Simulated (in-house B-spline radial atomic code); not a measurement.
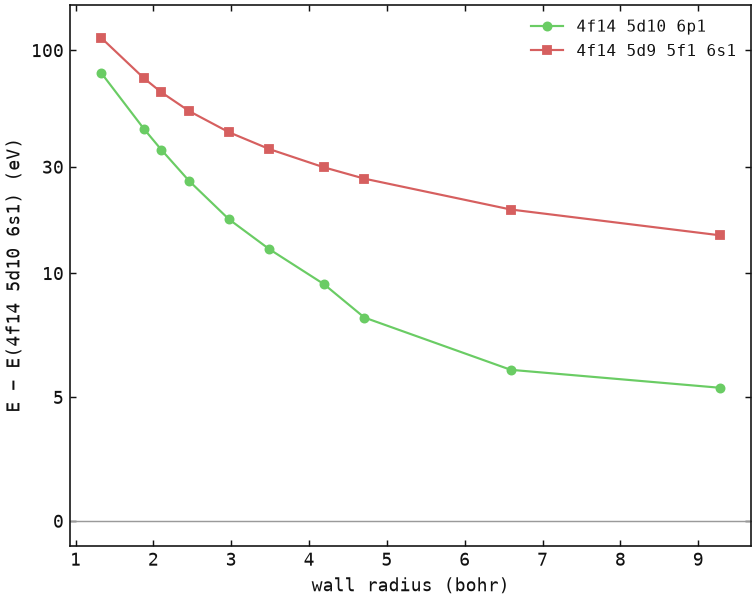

System: atomic gold (Au), configuration [Xe] 4f14 5d10 6s1. It is put inside a hard spherical wall of varying radius. Level of theory: scalar-relativistic (spin-free one-electron X2C) PBE, spherical fractional occupations, Fermi nucleus, hard spherical wall, basis-set limit. Computed with an in-house B-spline radial code. The runs are spin-unpolarised. The plot shows the energy of other fillings against the starting one at the same radius, on a scale that is linear within ±10 eV and logarithmic beyond.

Q: Which of the fillings is lower at each radius?

A: Against 4f14 5d10 6s1: 4f14 5d10 6p1 lies 5.37 eV above it at 9.28 bohr and never crosses it, ending at 79.1 eV at 1.33 bohr; 4f14 5d9 5f1 6s1 lies 14.8 eV above it at 9.28 bohr and never crosses it, ending at 113.6 eV at 1.33 bohr. At the tightest wall the lowest of the fillings run is 4f14 5d10 6s1; others weren't tried.

Timing: 30 timed runs behind this took 0.06 to 0.12 s of wall time each (median 0.07 s), on one thread (processor not recorded).
